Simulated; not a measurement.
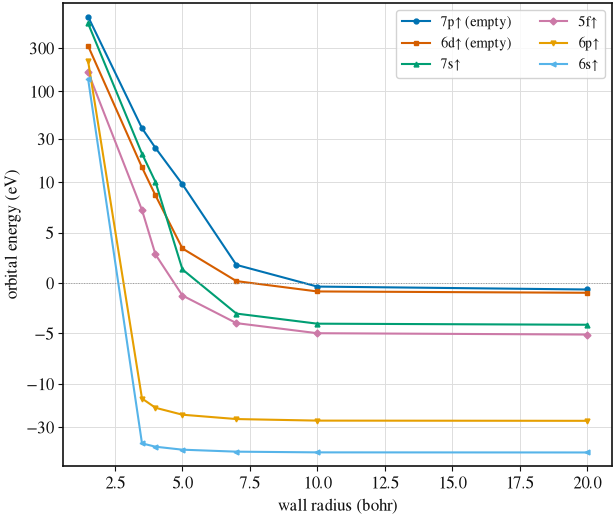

System: atomic berkelium (Bk), configuration [Rn] 5f9 7s2 (high spin). It is put inside a hard spherical wall of varying radius. Computed with the in-house radial solver: scalar-relativistic Kohn-Sham, r2SCAN, spin-polarised, spherical densities, finite nucleus. The plot shows the outer orbital energies (spin up), on a scale that is linear within ±10 eV and logarithmic beyond.

Q: How do the levels move, and do any cross?

A: The levels rise as the wall closes in: 7p↑ goes from −0.644 eV at 20 bohr to 665.9 eV at 1.5 bohr and passes zero between 10 and 7 bohr. On compression 6d↑ drops below 7s↑ between 5 and 4 bohr and 5f↑ drops below 6p↑ between 3.5 and 1.5 bohr; in each crossing pair the level of higher l rises less. The fastest to rise is 7p↑ (by 666.6 eV), the slowest 5f↑ (by 167.9 eV): the wall presses hardest on the most extended orbitals.

Time and hardware: 7 timed runs behind this took 0.36 to 0.48 s of wall time each (median 0.4 s), on one thread (processor not recorded).
